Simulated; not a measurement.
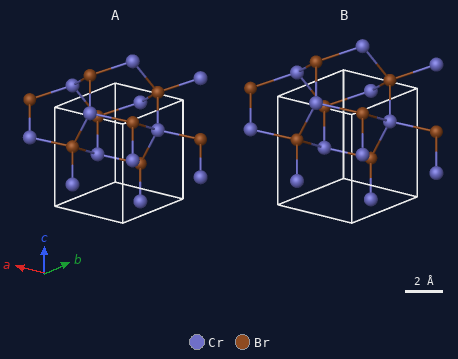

Two geometries of crystalline CrBr (built on the wurtzite_186 type) (coarse preliminary run), drawn at one scale. One is the start of a relaxation, the other its converged end. Style: ball-and-stick. Shown: the cell of the calculation, repeated 2 × 2 × 1 with one cell outlined, from a free direction.

These are results of DFT PBE, scalar-relativistic, plane waves, PAW, not measurements. (plane-wave cutoff 420 eV; k-point mesh 6 × 6 × 4; occupations gaussian; smearing width 0.1 eV; collinear spin; cell and atoms relaxed; force threshold 0.04 eV/Å; at most 70 steps)

**Which of the two is the end point?**

Structure B is the relaxed one. Case: wurtzite type (P6_3mc, No. 186). After 4 accepted moves (6 points after the start) the energy has fallen by 245 meV per atom. Largest force component: 0.02 eV/Å at the start, 0.0021 eV/Å at the end. Pressure: 14.15 GPa at the start and 0.13 GPa at the end. The SCF was repeated twice at an unchanged geometry on a basis and grid sized afresh for the cell, which shifted the energy by 6.7 meV per atom at most. The largest moves relative to the cell, 0.008 Å, are those of Cr and Br atoms. By element the largest moves are Cr 0.008 Å, Br 0.008 Å. The drawn cell changes as follows: a = b 4.034 → 4.389 Å (+8.8 %), c 6.460 → 7.077 Å (+9.6 %); the volume changes by +29.7 %. Some distances before and after: Br–Cr 2.450 → 2.673 Å, Br–Cr 2.468 → 2.688 Å. The space group stays P6_3mc (No. 186). The run took 100 s on 1 thread of Arm Neoverse V1 (shared host), peak memory 0.41 GiB.
